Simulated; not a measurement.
# Ni (Fm-3m): ballistic conductance, part 3 of 4

Wanted: the ballistic conductance of Ni (Fm-3m) along low-index directions, as a figure of merit for narrow wires.

unnamed code; plane-wave DFT, PBE, PAW files, collinear spin; ballistic transport by layer matching (Landauer), zero bias.

So far, lead conductance per cell (G₀): step 3 (current along the normal of (100)) 1.46.

### Step 6. Current along the normal of (211)

System of this step: Ni. The structure is cubic, space group Fm-3m (No. 225). The conventional cell has a = 3.524 Å, b = 3.524 Å, c = 3.524 Å, α = 90.00°, β = 90.00°, γ = 90.00°. Ni has 12 Ni at 2.49 Å nearest. built on the (2 1 1) plane.

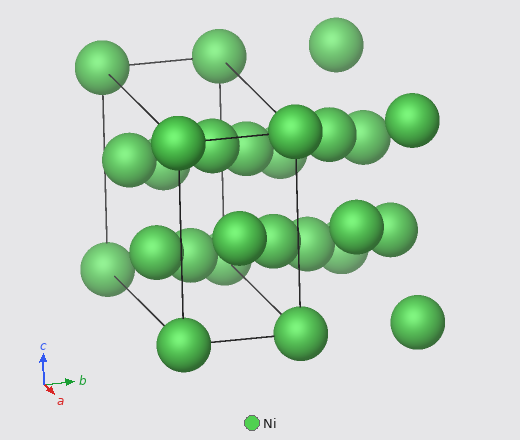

The cell of this step (nickel green). 1×2×1 cells are drawn. Some periodic images of atoms are drawn too.

The input, input.yaml:

```yaml
crystal:
  lattice:
    - [6.1037470459, 0.0, 0.0]
    - [0.0, 2.4918442969, 0.0]
    - [0.0, 0.0, 4.3160009268]
  atoms:
    - { symbol: Ni, position: [0.0, 0.0, 0.0], spin: 1.0 }
    - { symbol: Ni, position: [0.3333333333, 0.5, 0.1666666667], spin: 1.0 }
    - { symbol: Ni, position: [0.6666666667, 0.0, 0.3333333333], spin: 1.0 }
    - { symbol: Ni, position: [0.0, 0.5, 0.5], spin: 1.0 }
    - { symbol: Ni, position: [0.3333333333, 0.0, 0.6666666667], spin: 1.0 }
    - { symbol: Ni, position: [0.6666666667, 0.5, 0.8333333333], spin: 1.0 }
magnetization:
  spin_polarized: true
hamiltonian:
  xc: pbe
scf:
  occupations: { method: fermi_dirac, width: 0.05 }
kpoints:
  mp_grid: { grid: [7, 16, 9] }
output:
  transmission:
    leads: [[0, 0]]
    kmesh: [14, 34]
    e_range: [-0.27, 0.27]
    de: 0.036
```

On the command line:

```sh
$ dft run input.yaml --threads 4 --pin off --max-ram 14336MiB --backend cpu --events-out ev --progress --plain --runs-dir out
```

Numbers of over 12 decimals in the logs are rounded to 6 here.

Output:

```text
[...]
Crystal: 6 atoms, lattice volume = 65.645 Å³
Basis set: ecut = 420 eV, 1259 PW (Γ)
Bands: 69, of which v1, the nominal top of the filled ones, is band 54 counted from 1 (53 counted from 0)
Symmetry: 24 space group operations
[...]
k-points: 288 of 1008
[...]
Starting moments: Σ|m| = 6 μB on 6 of 6 sites
[...]
SCF iter  13: F=-35038.364869 eV  HF=-35038.364869 eV  |F-HF|=2.18e-11  |Δ(HF+E_count)|=  1.38e-10  Δρ=4.93e-7 (↑1.72e-7 ↓4.93e-7)  dr2=4.64e-11  dr2_m=2.48e-11  M=3.804 μB ∫|m|=4.355 μB  ethr=1.01e-12  ⟨swp⟩=6.4  Hψ=156574  notcnv=0
SCF 1 converged in 13 iterations: F = -35038.364869 eV  dr2 = 4.64e-11
[...]
transmission: 174 of 1728 steps passed
transmission: 348 of 1728 steps passed
[...]
transmission: 1728 of 1728 steps passed
SCF converged after 13 iterations
Magnetization: 3.8039 μB (55.9020 up, 52.0980 down)
Absolute magnetization: 4.3593 μB (∫|ρ↑−ρ↓|, with the PAW one-centre terms)
[...]
Per-site moments (μB) at R_I (Å): [(0.673094, 1.027886), (0.673094, 1.027886), (0.673094, 1.027886), (0.673094, 1.027886), (0.673094, 1.027886), (0.673094, 1.027886)]
Free energy (F): -35038.364869 eV
[...]
Internal energy: -35038.279325 eV  (E = F + TS)
E sigma→0 (E₀):  -35038.322097 eV
Entropy (-TS):   -0.085544 eV (-14.257 meV/atom)
Fermi energy:    18.061734 eV
[...]
--- Band table (eV; the first three rows and the last of 576) ---
  k-point 0 ↑: bands = [... 50 lower, 17.1088, 17.1088, 17.4666, 17.4666, 17.4992, 17.5708, 17.5716, 19.6568, ... 11 higher]
  k-point 1 ↑: bands = [... 50 lower, 17.2161, 17.3470, 17.3836, 17.4493, 17.4551, 17.4612, 17.5422, 18.4991, ... 11 higher]
  k-point 2 ↑: bands = [... 50 lower, 17.2137, 17.2959, 17.3070, 17.3604, 17.3826, 17.5197, 17.6294, 17.7391, ... 11 higher]
  k-point 287 ↓: bands = [... 50 lower, 18.2194, 18.2194, 18.4536, 18.4536, 19.7696, 19.7696, 19.8188, 19.8188, ... 11 higher]
--- Transmission ---
  basis      : 133 plane waves across, 6 finite elements along
  points     : 144, standing for a mesh of 14 x 34
[...]
crystal 0  : Ni6, at the sites [0, 0], period 4.3160 Å: whole cells are its period
[...]
filled         : 4.3 meV under the level at which it is neutral
    channels       : 1.918067e0 up, 5.176471e0 down
[...]
slowest decay  : 0.0841 /Å at (0.3571, 0.5000)
```

It took 18 min on 4 threads of Arm Neoverse V1, shared host; peak memory 1.8 GiB.

This step gave:

```yaml
free_energy: -35038.3649 eV
energy_at_zero_smearing: -35038.3221 eV
magnetization: 3.804 μB
absolute_magnetization: 4.359 μB
site_moments: 0.6731, 0.6731, 0.6731, 0.6731, 0.6731, 0.6731 μB
cell_area: 15.21 Å²
ballistic_conductance_of_the_lead: 1.79e15 S/m²
lead_conductance_per_cell: 3.506 G₀
```

Per spin. Table of open channels, zone mean by energy, zero at the Fermi level:

```csv
energy (eV),lead up,lead down
-0.270,1.73,4.39
-0.234,1.75,4.49
-0.198,1.79,4.49
-0.162,1.84,4.65
-0.126,1.85,4.79
-0.090,1.87,4.83
-0.054,1.88,4.96
-0.018,1.88,5.11
0.018,1.92,5.18
0.054,1.93,5.20
0.090,1.94,5.41
0.126,1.98,5.25
0.162,2.00,4.63
0.198,2.00,3.92
0.234,2.01,3.52
0.270,2.01,3.23
```

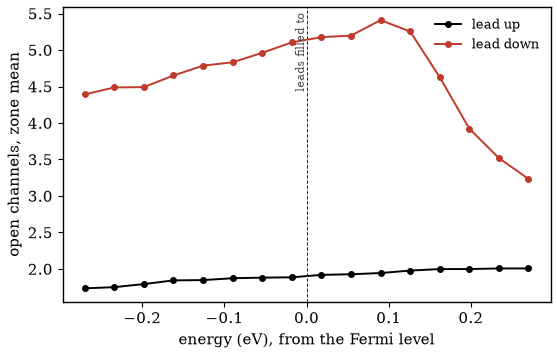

Open channels, zone mean against energy.

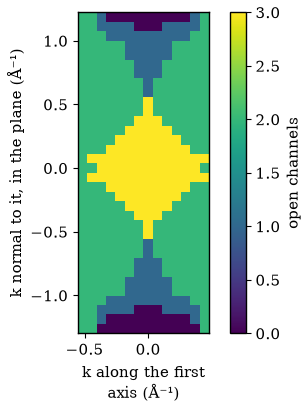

Open channels over k1 and k2. At -0.0180 eV from the Fermi level (the log's summary may quote the solved energy on the other side of it), spin up.

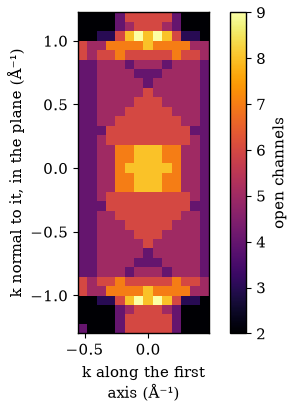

Open channels over k1 and k2. At -0.0180 eV from the Fermi level (the log's summary may quote the solved energy on the other side of it), spin down.

Spin up, k parallel (0, 0); listed up to 1.5 Å⁻¹. The Im kz of the slowest decaying states by energy, zero at the Fermi level:

```csv
energy (eV),decay 1 (Å⁻¹),decay 2 (Å⁻¹),decay 3 (Å⁻¹),decay 4 (Å⁻¹)
-0.270,0.220,0.303,0.398,0.749
-0.234,0.238,0.324,0.417,0.755
-0.198,0.254,0.343,0.436,0.761
-0.162,0.270,0.360,0.453,0.767
-0.126,0.286,0.377,0.469,0.774
-0.090,0.300,0.392,0.485,0.780
-0.054,0.314,0.407,0.499,0.786
-0.018,0.328,0.421,0.513,0.792
0.018,0.342,0.434,0.527,0.798
0.054,0.355,0.447,0.540,0.804
0.090,0.368,0.459,0.552,0.810
0.126,0.380,0.470,0.564,0.815
0.162,0.393,0.482,0.575,0.821
0.198,0.405,0.492,0.586,0.827
0.234,0.418,0.503,0.597,0.833
0.270,0.430,0.512,0.607,0.839
```

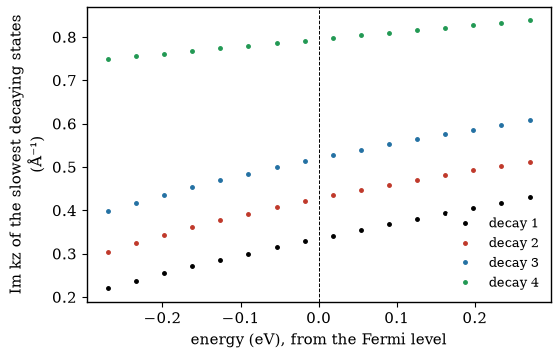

Im kz of the slowest decaying states against energy.

Spin down, k parallel (0, 0); listed up to 1.5 Å⁻¹. Im kz of the slowest decaying states against energy, zero at the Fermi level:

```csv
energy (eV),decay 1 (Å⁻¹),decay 2 (Å⁻¹),decay 3 (Å⁻¹),decay 4 (Å⁻¹)
-0.270,0.0617,0.577,0.587,0.773
-0.234,0.594,0.598,0.781,0.854
-0.198,0.601,0.618,0.788,0.862
-0.162,0.608,0.636,0.794,0.869
-0.126,0.614,0.654,0.801,0.877
-0.090,0.621,0.671,0.808,0.884
-0.054,0.628,0.687,0.814,0.892
-0.018,0.634,0.703,0.820,0.899
0.018,0.640,0.717,0.827,0.906
0.054,0.647,0.731,0.833,0.913
0.090,0.165,0.653,0.745,0.839
0.126,0.286,0.659,0.758,0.845
0.162,0.424,0.666,0.771,0.850
0.198,0.0727,0.660,0.672,0.783
0.234,0.153,0.678,0.794,0.858
0.270,0.202,0.684,0.805,0.867
```

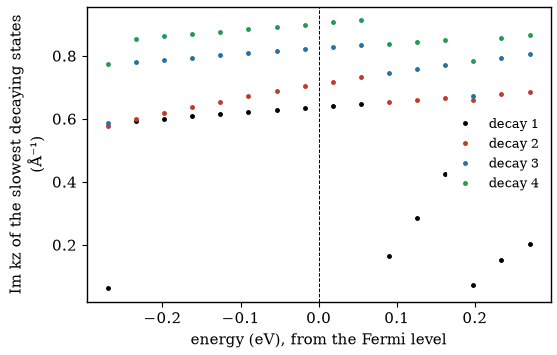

Im kz of the slowest decaying states, plotted against energy.

The ballistic conductance of the lead is 1.8e15 S/m², 5.0 % over the 1.7e15 S/m² of the last finished run.

### Step 7. Figures of merit

This step: plane-wave DFT, PBE, PAW files, collinear spin; ballistic transport by layer matching (Landauer), zero bias; Drude sums at 300 K from the states by energy.

Numbers from this step:

* neutral level: 0.006558 eV from the run's Fermi level
* DOS at the Fermi level: 1.688 states/eV a cell
* DOS at the Fermi level per atom: 1.688 states/eV an atom
* plasma energies: 7.005, 7.005, 7.005 eV
* r.m.s. Fermi speed: 348821 m/s
* resistivity × relaxation time, principal values: 9.97e-22, 9.97e-22, 9.97e-22 Ω m s
* resistivity × relaxation time: 9.97e-22 Ω m s
* DOS at Fermi up: 0.1732 states/eV a cell
* DOS at Fermi dn: 1.515 states/eV a cell

Conductivity over relaxation time, 300 K, Cartesian axes of the cell (S/(m s)):

```
1002769999999999934464                      0                      0
                     0 1002769999999999934464                      0
                     0                      0 1002769999999999934464
```

The density of states, thermal kernel of 300 K has structure finer than the step of the table below, so its rows give means over 0.25 eV, whole bins alone (the curve runs from -1.5 to 1.5 eV). Peaks (eV: height): -0.700: 3.73, 0.100: 2.26.

Table of density of states, thermal kernel of 300 K by energy, zero at the neutral level; means over each step:

```csv
energy (eV),"density of states, thermal kernel of 300 K (states/eV a cell)"
-1.25,2.42
-1.00,2.47
-0.75,3.37
-0.50,2.07
-0.25,1.31
0.00,1.77
0.25,1.52
0.50,0.452
0.75,0.345
1.00,0.328
1.25,0.313
```

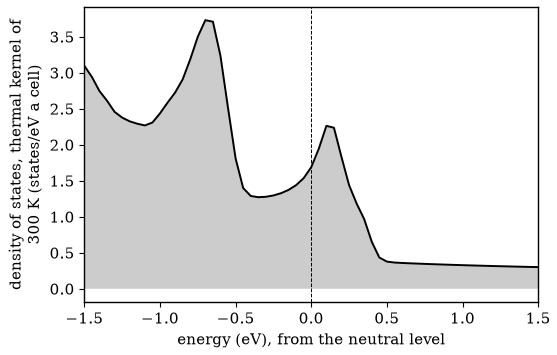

Density of states, thermal kernel of 300 K, plotted against energy.

Squared plasma energy, xx = yy = zz against chemical potential, zero at the neutral level:

```csv
chemical potential (eV),"squared plasma energy, xx = yy = zz (eV²)"
-1.4,48.5
-1.2,48.5
-1.0,48.2
-0.8,47.8
-0.6,40.2
-0.4,40.4
-0.2,45.4
0.0,49.1
0.2,48.7
0.4,51.8
0.6,58.6
0.8,65.3
1.0,71.6
1.2,77.3
1.4,82.6
```

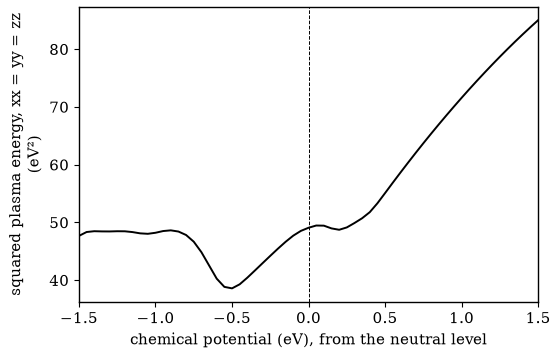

Squared plasma energy, xx = yy = zz, plotted against chemical potential.

The last column is rho x lambda for a spherical Fermi surface alone. Sharvin, by row:

```csv
run,G per area (S/m²),0.75 / (G per area) (Ω m²)
hkl100,1.82e15,4.11e-16
hkl110,1.80e15,4.17e-16
hkl111,1.70e15,4.41e-16
hkl211,1.79e15,4.20e-16
```

### Step 8. Transmission mesh of span 20 Å

This step: plane-wave DFT, PBE, PAW files, collinear spin; ballistic transport by layer matching (Landauer), zero bias.

System of this step: Ni. Symmetry: Fm-3m, No. 225, cubic system. The conventional cell has a = 3.524 Å, b = 3.524 Å, c = 3.524 Å, α = 90.00°, β = 90.00°, γ = 90.00°. Ni has 12 Ni at 2.49 Å nearest. built on the (1 1 1) plane.

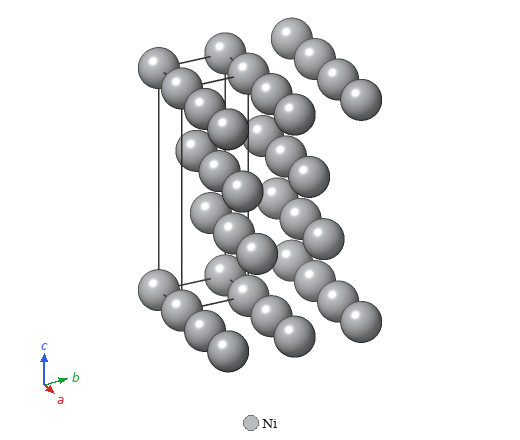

The cell of this step (nickel light grey). 3×2×1 cells are drawn. Some periodic images of atoms are drawn too.

The input, input.yaml:

```yaml
crystal:
  lattice:
    - [2.4918442969, 0.0, 0.0]
    - [-1.2459221485, 2.1580004634, 0.0]
    - [0.0, 0.0, 6.1037470459]
  atoms:
    - { symbol: Ni, position: [0.0, 0.0, 0.0], spin: 1.0 }
    - { symbol: Ni, position: [0.3333333333, 0.6666666667, 0.3333333333], spin: 1.0 }
    - { symbol: Ni, position: [0.6666666667, 0.3333333333, 0.6666666667], spin: 1.0 }
magnetization:
  spin_polarized: true
hamiltonian:
  xc: pbe
scf:
  occupations: { method: fermi_dirac, width: 0.05 }
kpoints:
  mp_grid: { grid: [18, 18, 7] }
output:
  transmission:
    leads: [[0, 0]]
    kmesh: [10, 10]
    e_range: [-0.27, 0.27]
    de: 0.036
```

Output:

```text
[...]
Crystal: 3 atoms, lattice volume = 32.822 Å³
Basis set: ecut = 420 eV, 603 PW (Γ)
Bands: 35, of which v1, the nominal top of the filled ones, is band 27 counted from 1 (26 counted from 0)
Symmetry: 36 space group operations
[...]
k-points: 229 of 2268
[...]
Starting moments: Σ|m| = 3 μB on 3 of 3 sites
[...]
SCF iter  12: F=-17519.184716 eV  HF=-17519.184716 eV  |F-HF|=1.22e-9  |Δ(HF+E_count)|=   3.94e-9  Δρ=2.05e-6 (↑7.82e-7 ↓2.05e-6)  dr2=1.49e-9  dr2_m=1.41e-10  M=1.899 μB ∫|m|=2.173 μB  ethr=1.84e-11  ⟨swp⟩=6.5  Hψ=47844  notcnv=0
SCF 1 converged in 12 iterations: F = -17519.184716 eV  dr2 = 1.49e-9
[...]
transmission: 24 of 224 steps passed
transmission: 48 of 224 steps passed
[...]
transmission: 224 of 224 steps passed
SCF converged after 12 iterations
Magnetization: 1.8989 μB (27.9494 up, 26.0506 down)
Absolute magnetization: 2.1755 μB (∫|ρ↑−ρ↓|, with the PAW one-centre terms)
[...]
Per-site moments (μB) at R_I (Å): [(0.671865, 1.027886), (0.671865, 1.027886), (0.671865, 1.027886)]
Free energy (F): -17519.184716 eV
[...]
Internal energy: -17519.143288 eV  (E = F + TS)
E sigma→0 (E₀):  -17519.164002 eV
Entropy (-TS):   -0.041428 eV (-13.809 meV/atom)
Fermi energy:    18.059891 eV
[...]
--- Band table (eV; the first three rows and the last of 458) ---
  k-point 0 ↑: bands = [... 23 lower, 15.7616, 16.7899, 16.7899, 17.1073, 17.1073, 17.1073, 17.1073, 28.4254, ... 4 higher]
  k-point 1 ↑: bands = [... 23 lower, 16.1612, 16.7812, 16.7812, 16.9529, 16.9529, 17.2562, 17.2562, 26.4529, ... 4 higher]
  k-point 2 ↑: bands = [... 23 lower, 16.7601, 16.7601, 16.8266, 16.8266, 16.9386, 17.3717, 17.3717, 24.8043, ... 4 higher]
  k-point 228 ↓: bands = [... 23 lower, 17.1710, 18.1937, 18.1937, 18.1937, 23.1266, 23.1266, 23.1266, 24.8164, ... 4 higher]
--- Transmission ---
  basis      : 55 plane waves across, 8 finite elements along
  points     : 14, standing for a mesh of 10 x 10
[...]
crystal 0  : Ni3, at the sites [0, 0], period 6.1037 Å: whole cells are its period
[...]
filled         : 0.1 meV under the level at which it is neutral
    channels       : 6.300000e-1 up, 1.820000e0 down
[...]
slowest decay  : 0.1381 /Å at (0.0000, 0.0000)
```

Elapsed: 24 s, on 4 threads; peak memory 0.68 GiB.

The run finished with changed settings (output.transmission.kmesh = [10, 10]); it serves as a test.

### Step 9. Transmission mesh of span 40 Å

This rung of the mesh ladder takes 20×20 points.

Edit input.yaml of step 8 so:

```diff
@@ -20,3 +20,3 @@
     leads: [[0, 0]]
-    kmesh: [10, 10]
+    kmesh: [20, 20]
     e_range: [-0.27, 0.27]
```

Output:

```text
[...]
Crystal: 3 atoms, lattice volume = 32.822 Å³
Basis set: ecut = 420 eV, 603 PW (Γ)
Bands: 35, of which v1, the nominal top of the filled ones, is band 27 counted from 1 (26 counted from 0)
Symmetry: 36 space group operations
[...]
k-points: 229 of 2268
[...]
Starting moments: Σ|m| = 3 μB on 3 of 3 sites
[...]
SCF iter  12: F=-17519.184716 eV  HF=-17519.184716 eV  |F-HF|=1.22e-9  |Δ(HF+E_count)|=   3.94e-9  Δρ=2.05e-6 (↑7.82e-7 ↓2.05e-6)  dr2=1.49e-9  dr2_m=1.41e-10  M=1.899 μB ∫|m|=2.173 μB  ethr=1.84e-11  ⟨swp⟩=6.5  Hψ=47844  notcnv=0
SCF 1 converged in 12 iterations: F = -17519.184716 eV  dr2 = 1.49e-9
[...]
transmission: 72 of 704 steps passed
transmission: 144 of 704 steps passed
[...]
transmission: 704 of 704 steps passed
SCF converged after 12 iterations
Magnetization: 1.8989 μB (27.9494 up, 26.0506 down)
Absolute magnetization: 2.1755 μB (∫|ρ↑−ρ↓|, with the PAW one-centre terms)
[...]
Per-site moments (μB) at R_I (Å): [(0.671865, 1.027886), (0.671865, 1.027886), (0.671865, 1.027886)]
Free energy (F): -17519.184716 eV
[...]
Internal energy: -17519.143288 eV  (E = F + TS)
E sigma→0 (E₀):  -17519.164002 eV
Entropy (-TS):   -0.041428 eV (-13.809 meV/atom)
Fermi energy:    18.059891 eV
[...]
--- Band table (eV; the first three rows and the last of 458) ---
  k-point 0 ↑: bands = [... 23 lower, 15.7616, 16.7899, 16.7899, 17.1073, 17.1073, 17.1073, 17.1073, 28.4254, ... 4 higher]
  k-point 1 ↑: bands = [... 23 lower, 16.1612, 16.7812, 16.7812, 16.9529, 16.9529, 17.2562, 17.2562, 26.4529, ... 4 higher]
  k-point 2 ↑: bands = [... 23 lower, 16.7601, 16.7601, 16.8266, 16.8266, 16.9386, 17.3717, 17.3717, 24.8043, ... 4 higher]
  k-point 228 ↓: bands = [... 23 lower, 17.1710, 18.1937, 18.1937, 18.1937, 23.1266, 23.1266, 23.1266, 24.8164, ... 4 higher]
--- Transmission ---
  basis      : 55 plane waves across, 8 finite elements along
  points     : 44, standing for a mesh of 20 x 20
[...]
crystal 0  : Ni3, at the sites [0, 0], period 6.1037 Å: whole cells are its period
[...]
filled         : 5.3 meV under the level at which it is neutral
    channels       : 6.225000e-1 up, 1.775000e0 down
[...]
slowest decay  : 0.0484 /Å at (0.4500, 0.0500)
```

Run time: 44 s. Hardware: 4 threads; peak memory 0.67 GiB; 2.2 min of CPU time.

The run finished with changed settings (output.transmission.kmesh = [20, 20]); it serves as a test.

(Part 3 of 4 ends here.)

[Logs are printed without paths, hosts, clocks, repeated set-up lines and the standing remarks that a program may print on its own settings, such as how far it seeks lower states.]

[Hosts, paths, dates, database ids (printed as entryN), source tags and the programs' standing remarks are cut or masked in the printed files.]
